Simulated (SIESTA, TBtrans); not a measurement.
# Green-function transport: benzoquinonedithiolate between adatoms on two Ag(111) faces, 3 x 3 cell

Aim: how much does the transmission of benzoquinonedithiolate between adatoms on two Ag(111) faces, 3 x 3 cell hang on the level of theory, and what does each level cost? The current runs along the third cell vector; the first and last atoms are layers of the leads.

Calculated with SIESTA 5.4.2 and TBtrans 5.4.2; PBE, numerical atomic orbitals (DZP), PseudoDojo norm-conserving files converted to PSML; other levels are named step by step, in the first sound run; inputs show where later runs differ.

### Step 1. Set-up

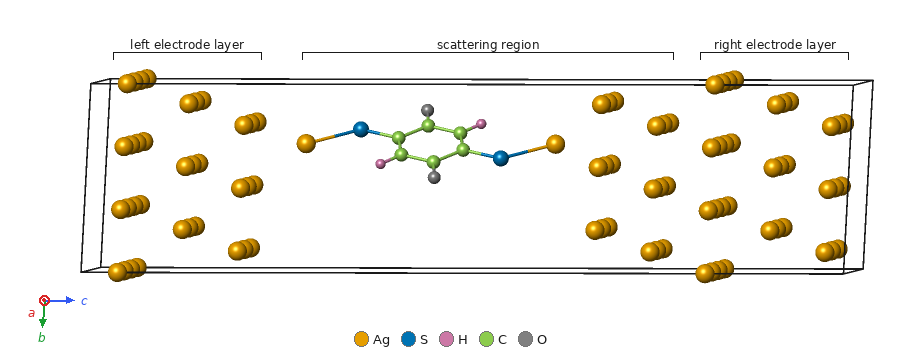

The starting structure, seen from the side, with the c axis across the page (silver orange, sulfur blue, hydrogen pink, carbon green, oxygen grey). Some periodic images of atoms are drawn too.

The cell holds 86 atoms: 74 Ag, 2 S, 2 H, 6 C and 2 O. Cell: a = 8.803 Å, b = 8.803 Å, c = 31.335 Å, α = 90.0°, β = 90.0°, γ = 60.0°. Regions: left electrode layer, 27 atoms (27 Ag); scattering region, 32 atoms (20 Ag, 2 S, 2 H, 6 C and 2 O); right electrode layer, 27 atoms (27 Ag). The structure's axis is c.

As a file:

```xyz
86
Lattice="8.8035 0.0000 0.0000 4.4017 7.6240 0.0000 0.0000 0.0000 31.3352" Properties=species:S:1:pos:R:3 pbc="T T T"
Ag    0.0000    0.0000    1.1980
Ag    1.4672    2.5413    1.1980
Ag    2.9345    5.0827    1.1980
Ag    2.9345    0.0000    1.1980
Ag    4.4017    2.5413    1.1980
Ag    5.8690    5.0827    1.1980
Ag    5.8690    0.0000    1.1980
Ag    7.3362    2.5413    1.1980
Ag    8.8035    5.0827    1.1980
Ag    1.4672    0.8471    3.5940
Ag    2.9345    3.3885    3.5940
Ag    4.4017    5.9298    3.5940
Ag    4.4017    0.8471    3.5940
Ag    5.8690    3.3885    3.5940
Ag    7.3362    5.9298    3.5940
Ag    7.3362    0.8471    3.5940
Ag    8.8035    3.3885    3.5940
Ag   10.2707    5.9298    3.5940
Ag    2.9345    1.6942    5.9900
Ag    4.4017    4.2356    5.9900
Ag    5.8690    6.7769    5.9900
Ag    5.8690    1.6942    5.9900
Ag    7.3362    4.2356    5.9900
Ag    8.8035    6.7769    5.9900
Ag    8.8035    1.6942    5.9900
Ag   10.2707    4.2356    5.9900
Ag   11.7380    6.7769    5.9900
Ag    4.4017    2.5413    8.1464
S     3.4231    1.9763   10.3089
H     5.7736    3.3334   11.3282
C     3.9982    2.3084   11.9094
C     5.1398    2.9675   12.1282
O     2.1127    1.2197   12.9253
C     3.1681    1.8291   13.0531
C     5.6354    3.2536   13.4901
O     6.6908    3.8630   13.6179
C     3.6637    2.1152   14.4150
C     4.8053    2.7743   14.6338
H     3.0299    1.7493   15.2150
S     5.3804    3.1064   16.2343
Ag    4.4017    2.5413   18.3968
Ag    1.4672    0.8471   20.5532
Ag    2.9345    3.3885   20.5532
Ag    4.4017    5.9298   20.5532
Ag    4.4017    0.8471   20.5532
Ag    5.8690    3.3885   20.5532
Ag    7.3362    5.9298   20.5532
Ag    7.3362    0.8471   20.5532
Ag    8.8035    3.3885   20.5532
Ag   10.2707    5.9298   20.5532
Ag    2.9345    1.6942   22.9492
Ag    4.4017    4.2356   22.9492
Ag    5.8690    6.7769   22.9492
Ag    5.8690    1.6942   22.9492
Ag    7.3362    4.2356   22.9492
Ag    8.8035    6.7769   22.9492
Ag    8.8035    1.6942   22.9492
Ag   10.2707    4.2356   22.9492
Ag   11.7380    6.7769   22.9492
Ag    0.0000    0.0000   25.3452
Ag    1.4672    2.5413   25.3452
Ag    2.9345    5.0827   25.3452
Ag    2.9345    0.0000   25.3452
Ag    4.4017    2.5413   25.3452
Ag    5.8690    5.0827   25.3452
Ag    5.8690    0.0000   25.3452
Ag    7.3362    2.5413   25.3452
Ag    8.8035    5.0827   25.3452
Ag    1.4672    0.8471   27.7412
Ag    2.9345    3.3885   27.7412
Ag    4.4017    5.9298   27.7412
Ag    4.4017    0.8471   27.7412
Ag    5.8690    3.3885   27.7412
Ag    7.3362    5.9298   27.7412
Ag    7.3362    0.8471   27.7412
Ag    8.8035    3.3885   27.7412
Ag   10.2707    5.9298   27.7412
Ag    2.9345    1.6942   30.1372
Ag    4.4017    4.2356   30.1372
Ag    5.8690    6.7769   30.1372
Ag    5.8690    1.6942   30.1372
Ag    7.3362    4.2356   30.1372
Ag    8.8035    6.7769   30.1372
Ag    8.8035    1.6942   30.1372
Ag   10.2707    4.2356   30.1372
Ag   11.7380    6.7769   30.1372
```

### Step 2. The electrode

First the electrode alone: a periodic run of one principal layer, saved for the self-energies. Its Fermi level is the reference for all that follows.

The input, ELEC.fdf:

```
SystemLabel ELEC
NumberOfAtoms 27
NumberOfSpecies 5
%block ChemicalSpeciesLabel
  1 47 Ag
  2 16 S
  3 1 H
  4 6 C
  5 8 O
%endblock ChemicalSpeciesLabel
LatticeConstant 1.0 Ang
%block LatticeVectors
  8.803479 0.000000 0.000000
  4.401740 7.624037 0.000000
  0.000000 0.000000 7.188011
%endblock LatticeVectors
AtomicCoordinatesFormat Ang
%block AtomicCoordinatesAndAtomicSpecies
  0.000000 0.000000 1.198002 1
  1.467247 2.541346 1.198002 1
  2.934493 5.082691 1.198002 1
  2.934493 0.000000 1.198002 1
  4.401740 2.541346 1.198002 1
  5.868986 5.082691 1.198002 1
  5.868986 0.000000 1.198002 1
  7.336233 2.541346 1.198002 1
  8.803479 5.082691 1.198002 1
  1.467247 0.847115 3.594005 1
  2.934493 3.388461 3.594005 1
  4.401740 5.929806 3.594005 1
  4.401740 0.847115 3.594005 1
  5.868986 3.388461 3.594005 1
  7.336233 5.929806 3.594005 1
  7.336233 0.847115 3.594005 1
  8.803479 3.388461 3.594005 1
  10.270726 5.929806 3.594005 1
  2.934493 1.694230 5.990009 1
  4.401740 4.235576 5.990009 1
  5.868986 6.776922 5.990009 1
  5.868986 1.694230 5.990009 1
  7.336233 4.235576 5.990009 1
  8.803479 6.776922 5.990009 1
  8.803479 1.694230 5.990009 1
  10.270726 4.235576 5.990009 1
  11.737973 6.776922 5.990009 1
%endblock AtomicCoordinatesAndAtomicSpecies
XC.Functional GGA
XC.Authors PBE
PAO.BasisSize DZP
PAO.EnergyShift 0.01 Ry
PAO.SplitNorm 0.15
Mesh.Cutoff 300 Ry
ElectronicTemperature 300 K
Spin non-polarized
MaxSCFIterations 200
SCF.MustConverge true
SCF.DM.Tolerance 0.0001
SCF.H.Tolerance 0.001 eV
SCF.Mixer.Method Pulay
SCF.Mixer.Weight 0.05
SCF.Mixer.History 10
WriteMullikenPop 1
%block kgrid.MonkhorstPack
  4 0 0 0.0
  0 4 0 0.0
  0 0 14 0.0
%endblock kgrid.MonkhorstPack
Diag.ParallelOverK true
TS.HS.Save true
TS.DE.Save true
```

Started as:

```
$ OMP_NUM_THREADS=1 mpirun -n 8 siesta ELEC.fdf > dzp.lead.out
```

The log of the run:

```text
[set-up: chosen lines alone; mixer, timer, moment and ruler lines and repeats of a warning are left out throughout]
                           *  WELCOME TO SIESTA  *
reinit: Reading from file ELEC.fdf
reinit: System Label: ELEC
Semicore shell(s) with  8 electrons included in the valence for Ag
%block PAO.Basis                 # Define Basis set
# WARNING: This information might be incomplete!
Ag                    5                    # Species label, number of l-shells
 n=4   0   1                         # n, l, Nzeta
   2.481
   1.000
 n=5   0   2                         # n, l, Nzeta
   6.899      5.057
   1.000      1.000
 n=4   1   1                         # n, l, Nzeta
   2.799
   1.000
 n=5   1   1                         # n, l, Nzeta
   6.899
   1.000
 n=4   2   2                         # n, l, Nzeta
   4.369      2.859
   1.000      1.000
S                     2                    # Species label, number of l-shells
 n=3   0   2                         # n, l, Nzeta
   4.449      3.085
   1.000      1.000
 n=3   1   2 P   1                   # n, l, Nzeta, Polarization, NzetaPol
   5.501      3.851
   1.000      1.000
H                     1                    # Species label, number of l-shells
 n=1   0   2 P   1                   # n, l, Nzeta, Polarization, NzetaPol
   5.233      3.529
   1.000      1.000
C                     2                    # Species label, number of l-shells
 n=2   0   2                         # n, l, Nzeta
   4.484      3.048
   1.000      1.000
 n=2   1   2 P   1                   # n, l, Nzeta, Polarization, NzetaPol
   5.436      3.692
   1.000      1.000
O                     2                    # Species label, number of l-shells
 n=2   0   2                         # n, l, Nzeta
   3.532      2.299
   1.000      1.000
 n=2   1   2 P   1                   # n, l, Nzeta, Polarization, NzetaPol
   4.300      2.782
   1.000      1.000
%endblock PAO.Basis
siesta: System type = bulk
initatomlists: Number of atoms, orbitals, and projectors:     27   513   486
redata: Spin configuration                          = none
redata: Mesh Cutoff                                 =   300.0000 Ry
redata: Max. number of SCF Iter                     =      200
Total number of electrons:   513.000000
siesta: k-grid: Number of k-points = 124
Attempting to read DM from file... Failed...
InitMesh: MESH = 80 x 80 x 80 = 512000
InitMesh: Mesh cutoff (required, used) =   300.000   304.307 Ry
[...]
iscf     Eharris(eV)        E_KS(eV)     FreeEng(eV)     dDmax    Ef(eV) dHmax(eV)
   scf:    1  -113490.565876  -113745.618441  -113745.649436  1.348022 -0.297098 13.178174
   scf:    2  -113805.697557  -113776.402149  -113776.429177  0.179112 -0.591926 11.364503
   scf:    3  -113899.575203  -113862.555756  -113862.575995  0.856487 -1.971207  0.553340
   scf:    4  -113860.385914  -113861.917161  -113861.936145  0.086342 -2.135442  0.998145
   scf:    5  -113863.091013  -113862.679631  -113862.700106  0.110017 -2.174027  0.153394
   scf:    6  -113862.673598  -113862.686044  -113862.706697  0.010924 -2.133110  0.087579
   scf:    7  -113862.690195  -113862.688204  -113862.708832  0.001418 -2.135108  0.066568
   scf:    8  -113862.689051  -113862.688632  -113862.709253  0.000418 -2.135389  0.061892
   scf:    9  -113862.692568  -113862.691310  -113862.711845  0.004404 -2.140502  0.002540
mix: Pulay -- inversion failed, > SVD [rank/size] 3 / 8
   scf:   10  -113862.691318  -113862.691314  -113862.711848  0.000055 -2.140696  0.001316
   scf:   11  -113862.691315  -113862.691315  -113862.711849  0.000016 -2.140700  0.001166
   scf:   12  -113862.691316  -113862.691315  -113862.711849  0.000016 -2.140686  0.001101
   scf:   13  -113862.691321  -113862.691318  -113862.711850  0.000111 -2.140726  0.000035
   scf:   14  -113862.691318  -113862.691318  -113862.711850  0.000001 -2.140726  0.000032
SCF Convergence by DM+H criterion
max |DM_out - DM_in|         :     0.0000005813
max |H_out - H_in|      (eV) :     0.0000322495
SCF cycle converged after 14 iterations
[...]
siesta: E_KS(eV) =          -113862.6913
[...]
Max    0.004769    constrained
[...]
siesta: Final energy (eV):
siesta:  Band Struct. =  -16264.603483
siesta:       Kinetic =   38908.232943
siesta:       Hartree =   26826.377170
siesta:         Edftu =       0.000000
siesta:       Eso     =       0.000000
siesta:    Ext. field =       0.000000
siesta:         Exch. =  -16076.765869
siesta:         Corr. =    -930.700429
siesta:     Bulk bias =       0.000000
siesta:   Exch.-corr. =  -17007.466298
siesta:  Ion-electron =  -94591.331993
siesta:       Ion-ion =  -67998.503141
siesta:       Ekinion =       0.000000
siesta: D3 dispersion =       0.000000
siesta:         Total = -113862.691318
siesta:         Fermi =      -2.140726
[...]
WARNING: BASIS_ENTHALPY and BASIS_HARRIS_ENTHALPY files are deprecated. They will be removed in future releases.
[...]
Mulliken Atomic Populations:
Atom #   charge [q] valence [e]  Species
     1    -0.000018   19.000018  Ag
     2    -0.000019   19.000019  Ag
     3    -0.000019   19.000019  Ag
     4    -0.000019   19.000019  Ag
     5     0.000092   18.999908  Ag
     6    -0.000019   19.000019  Ag
     7    -0.000019   19.000019  Ag
     8    -0.000019   19.000019  Ag
     9     0.000123   18.999877  Ag
    10    -0.000256   19.000256  Ag
    11     0.000174   18.999826  Ag
    12    -0.000256   19.000256  Ag
    13     0.000174   18.999826  Ag
    14     0.000174   18.999826  Ag
    15     0.000075   18.999925  Ag
    16    -0.000256   19.000256  Ag
    17     0.000075   18.999925  Ag
    18     0.000075   18.999925  Ag
    19     0.000029   18.999971  Ag
    20     0.000029   18.999971  Ag
    21    -0.000067   19.000067  Ag
    22     0.000029   18.999971  Ag
    23     0.000018   18.999982  Ag
    24     0.000018   18.999982  Ag
    25    -0.000067   19.000067  Ag
    26     0.000018   18.999982  Ag
    27    -0.000067   19.000067  Ag
--------------------
 Total     0.000000
[...]
Job completed
Job completed
```

Elapsed: 1.7 min, on 8 MPI ranks of Intel Xeon at 2.60GHz (Ice Lake), shared host; peak memory 2.2 GiB.

Numbers from this step:

```
free energy                                    : -113862.7119 eV
Fermi energy                                   : -2.141 eV
orbitals                                       : 513
largest coupling past the next principal layer : 0 eV
```

SIESTA lists orbital radii in bohr. The longest on the lead's atoms, 6.90 bohr, is 3.65 Å, so two such orbitals overlap up to 7.30 Å; the nearest atoms of layers two apart are 9.73 Å apart. The projectors of the pseudopotentials let the Hamiltonian reach a little farther than the overlap.

The open system couples each principal layer to its neighbours alone. The stored Hamiltonian has no element past the next layer.

(Part 1 of 3 ends here.)

[Logs are printed without paths, hosts, clocks, repeated set-up lines and the standing remarks that a program may print on its own settings, such as how far it seeks lower states.]

[Hosts, paths, dates, database ids (printed as entryN), source tags and the programs' standing remarks are cut or masked in the printed files.]

[The hand estimate by Mott's formula is printed only where it lies within 25 % of the full integral.]
